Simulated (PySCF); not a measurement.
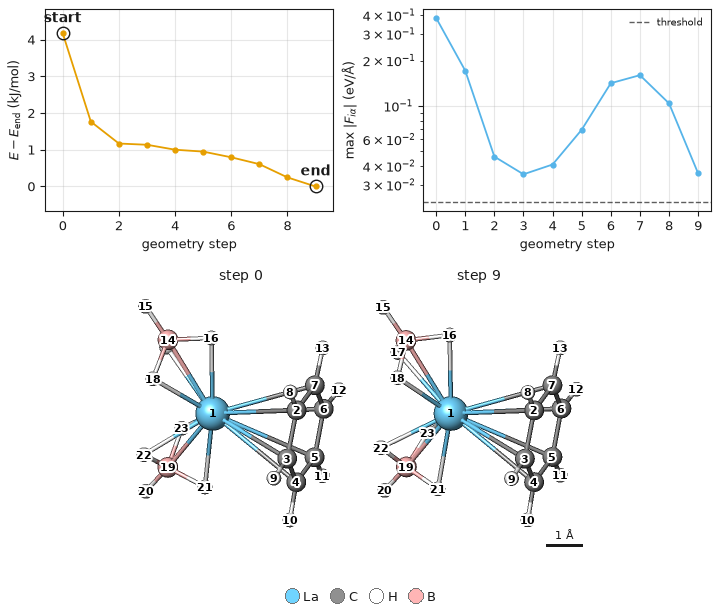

First and last geometry of a relaxation of C6H14B2La (charge +1), with the history of the run. Style: ball-and-stick. Shown at a tilt.

The start is a saddle point found before, displaced along its imaginary mode.

Level of theory: RKS B3LYP, La lcecp-1-SVP with ECP46, C def2-SVP, H def2-SVP, B def2-SVP; non-relativistic Hamiltonian with scalar-relativistic core potentials; density fitting in PySCF 2.14.0.

The input:
```
mol = gto.M(atom='''
La    -0.00000     0.00000    -0.73377
C      1.21979     0.70235     2.11251
C      0.00045     1.40515     2.10840
C     -1.21938     0.70323     2.11244
C     -1.21979    -0.70235     2.11251
C     -0.00045    -1.40515     2.10840
C      1.21938    -0.70323     2.11244
H      2.16684     1.24776     2.13612
H      0.00092     2.49857     2.13758
H     -2.16600     1.24920     2.13630
H     -2.16684    -1.24776     2.13612
H     -0.00092    -2.49857     2.13758
H      2.16600    -1.24920     2.13630
B      2.16850     0.01229    -2.10434
H      3.15634     0.03631    -2.78393
H      2.38775    -0.22814    -0.86970
H      1.30668    -0.85859    -2.49072
H      1.51408     1.12428    -2.12140
B     -2.16850    -0.01229    -2.10434
H     -3.15634    -0.03631    -2.78393
H     -2.38775     0.22814    -0.86970
H     -1.30668     0.85859    -2.49072
H     -1.51408    -1.12428    -2.12140''',
    basis={'La': 'lcecp-1-SVP', 'C': 'def2-SVP', 'H': 'def2-SVP', 'B': 'def2-SVP'},
    ecp={'La': 'lcecp-1-SVP'},
    charge=1, spin=0)
mf = dft.RKS(mol, xc='B3LYP')
mf.grids.atom_grid = (50, 194)  # f atoms: at least (60, 302), unpruned
mf = mf.density_fit()  # La AutoAux, C def2-universal-JKFIT, H def2-universal-JKFIT, B def2-universal-JKFIT
mf.conv_tol = 1e-08; mf.max_cycle = 55
mf.kernel(dm0)
# quasi-Newton relaxation in Cartesian coordinates to a largest gradient under 0.00045 Eh/bohr, steps kept in the point group
```

Run as
```bash
OMP_NUM_THREADS=4 python run.py
```

What do the curves and the structures tell?

The run was cut off at its time limit before the relaxation converged, so the last structure is only a point on the way. Over 9 geometry steps the energy falls by 4.18 kJ/mol. Largest force component: 0.38 eV/Å at the start, 0.036 eV/Å at the end. The largest moves after the best rigid fit, 0.26 Å, are those of H17, H18, H22 and H23. By element the largest moves are H 0.26 Å, B 0.02 Å, C 0.01 Å, La 0.01 Å. Among the contacts that change: B14–H18 1.290 → 1.269 Å, B14–H16 1.277 → 1.257 Å, La1–C2 3.175 → 3.159 Å, La1–C3 3.171 → 3.154 Å.

```
step  E − E(0), kJ/mol  largest force component, eV/Å
   0              0.00                         0.3835
   1             -2.41                         0.1714
   2             -3.01                         0.0461
   3             -3.04                         0.0352
   4             -3.17                         0.0409
   5             -3.23                         0.0696
   6             -3.38                         0.1415
   7             -3.57                         0.1600
   8             -3.93                         0.1040
   9             -4.18                         0.0357
```

Timing: the PySCF run behind this (23 atoms in its input) was stopped at its time limit after 9.1 min of wall time on 4 threads of Arm Neoverse V2. The host was shared, so the time is rough.
